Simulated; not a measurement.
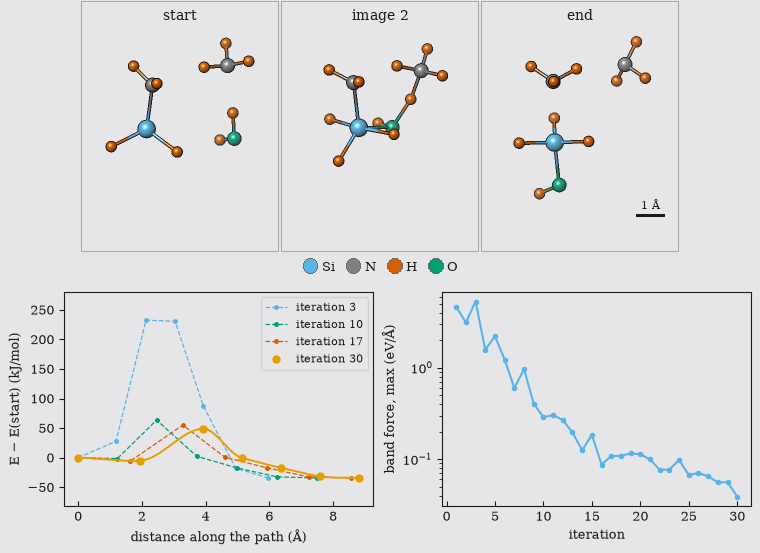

A search for the minimum-energy path of SiN$_{2}$H$_{10}$O by the nudged elastic band. Images are numbered from 0 (start) to 6 (end). The plot follows the band through its iterations. The picture is a ball-and-stick view, seen at a tilt.

Level of theory: RKS PBE0-D4/def2-SVP. Set-up: 5 movable images; climbing image.

How did the profile develop, and is the result final?

The run is converged, with reservations. The band converged in 30 iterations. The largest component of the band force went from 4.6 to 0.039 eV/Å. The climbing image converged on the top of the path. The largest force component is 0.36 eV/Å at the start and 0.43 eV/Å at the end; unless such forces sit on atoms held in place, that end is no minimum, and the barrier measured from it can be far off. The first iteration put the highest image at 571.6 kJ/mol. Relative to the start the highest point is image 2 at +48.9 kJ/mol and the end lies at −34.3 kJ/mol, but the profile dips to −5.0 kJ/mol at image 1 on the way, so an end point isn't at the bottom of its valley along this path.

Cost: the run behind this (14 atoms in its input) took 3.4 min (wall time) on 8 threads of Arm Neoverse V1. The command was `dft run in.yaml --threads 8 --pin off --events-out ev --progress --plain --max-ram 19148MiB`. The host was shared, and the program was a development build.
